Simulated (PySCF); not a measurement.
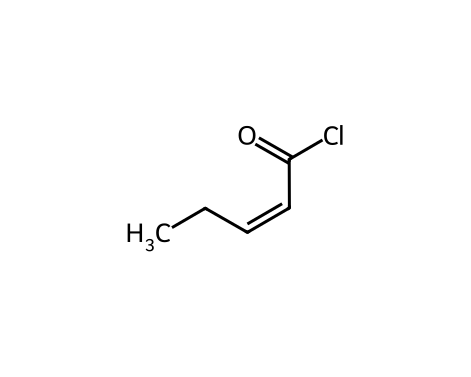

Computed geometry: GFN2-xTB optimisation. No frequency run is at hand to confirm it as a minimum. Method: PBE0/def2-SVPD, gas phase (PySCF 2.14.0). Excitations: vertical, linear response.

### Estimate the HOMO–LUMO gap.

6.10 eV.

### Estimate the HOMO energy (Kohn–Sham orbital).

−8.34 eV.

### What is the dipole moment?

3.65 D.

### Estimate the brightest of the 8 lowest singlets.

5.54 eV.

Time and hardware: the TDDFT PBE0/def2-SVPD run behind this (14 atoms in its input) took 63 s on one thread of Arm Neoverse N1, with a peak memory of 0.77 GiB. The host was shared with other jobs.
